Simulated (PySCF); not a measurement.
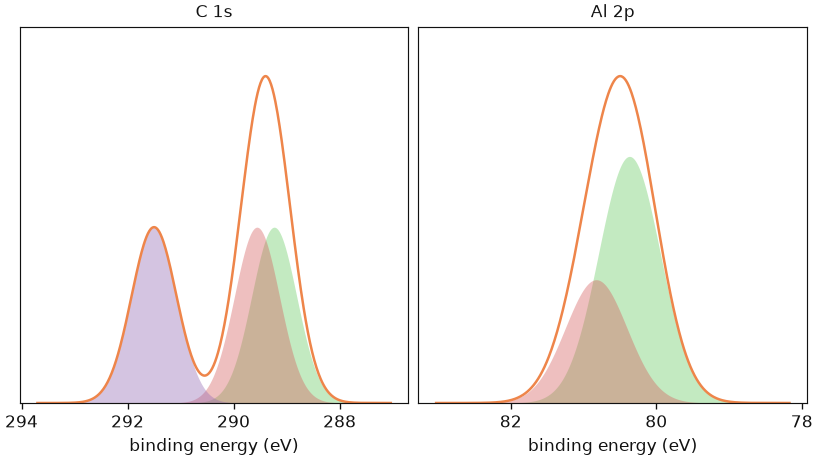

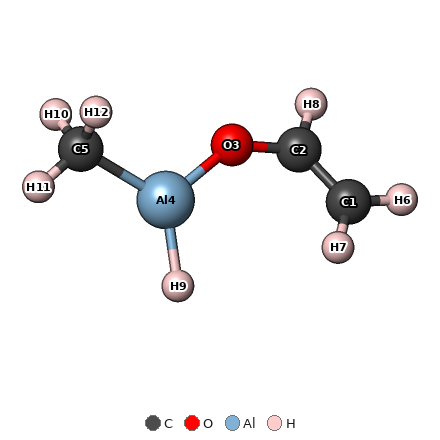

Simulated XPS of C₃H₇AlO, SMILES C=C[O][AlH][CH3], singlet. Vertical core-electron binding energies by ΔSCF (PBE0, pcX-2 on the ionised atom, pcseg-1 elsewhere, spin-free X2C; PySCF, at a PBE0-D3(BJ)/def2-SVP geometry (no frequency check)), gas phase, against the vacuum level. One atom of each kind was ionised; within a panel, areas follow the number of like atoms and 2j + 1 (2p levels are split by first-order spin-orbit coupling, an approximation), each panel is scaled alone, Gaussians of 1.0 eV full width. Only the regions named are shown. Lines closer than the width merge in the curve.

Question: Which atoms give which peak?

Answer:
```csv
level,atoms,binding energy (eV)
C 1s,C2,291.5
C 1s,C5,289.6
C 1s,C1,289.2
Al 2p1/2,Al4,80.8
Al 2p3/2,Al4,80.4
```

Question: How large is the chemical shift across the C 1s region?

Answer: 2.3 eV, from C1 at 289.2 eV to C2 at 291.5 eV.

Note: one conformer of a flexible molecule.

The PySCF run behind this (12 atoms in its input) took 17 s (wall time) on one thread of AMD EPYC 9R45, with a peak memory of 0.55 GiB. The host was shared with other jobs.
